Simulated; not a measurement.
# Work function of Ir(533)

A slab of Ir(533) between vacuum on both sides (LDA, 22 × 8 k-points in the plane). The curve is the electrostatic potential energy of an electron, averaged over planes parallel to the surface; zero is the Fermi level.

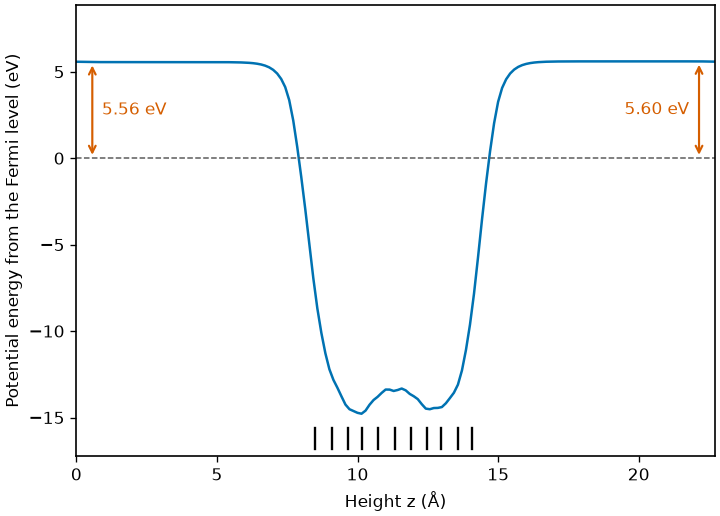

Away from the slab the potential is flat, and its height above the Fermi level is the work function: 5.60 eV on the upper face and 5.56 eV on the lower one. The difference of 0.04 eV is the step that the slab's dipole makes between its two sides. The ticks at the foot mark the 11 atomic layers, 5.6 Å from the first to the last. Near the lower face the layers keep the bulk's spacing, near the upper one they are relaxed. Near the atoms the curve depends on how their cores are smoothed; only its flat parts count here.

Values given without a source come from calculations.

Run time: 12 min on 4 threads of Arm Neoverse N1, shared host (SCF and DOS, LDA, Ir, 11 atoms, k-mesh 22×8×1, cutoff 420 eV).
